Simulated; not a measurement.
# SbI₃ bilayer: how its atoms lie

SbI₃ bilayer; a = 7.218 Å in the plane. The picture shows the structure after relaxing cell and atoms with PBEsol with D3(BJ) dispersion.

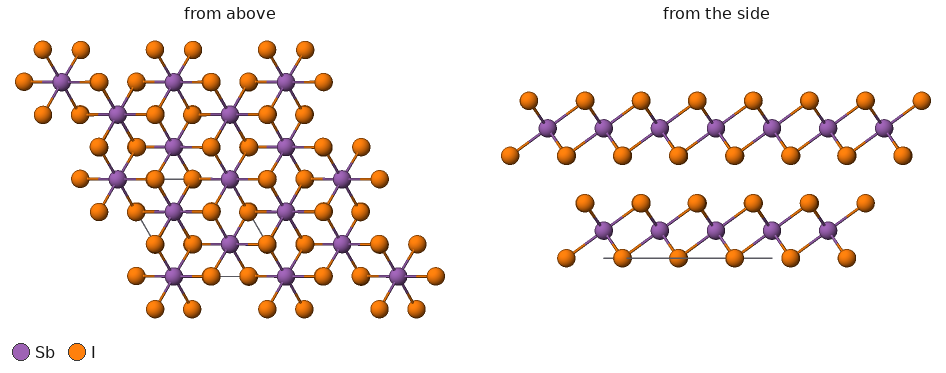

Two layers lie on one another. The gap between them, from the highest nuclei of one to the lowest of the next, measures 3.05 Å, and no bonds cross it. The closest atoms on its two sides are 3.86 Å apart. Each Sb has six I neighbours, 2.99–3.01 Å away, at the corners of an octahedron. Seen from above, the upper and lower neighbours of Sb show at different places, turned by about 60°, which tells the octahedron from a prism.

The run (cell relaxation, PBEsol-D3(BJ), SbI3, 16 atoms, k-mesh 6×6×1, cutoff 420 eV) took 9.3 min on 4 threads of Arm Neoverse V2, shared host.
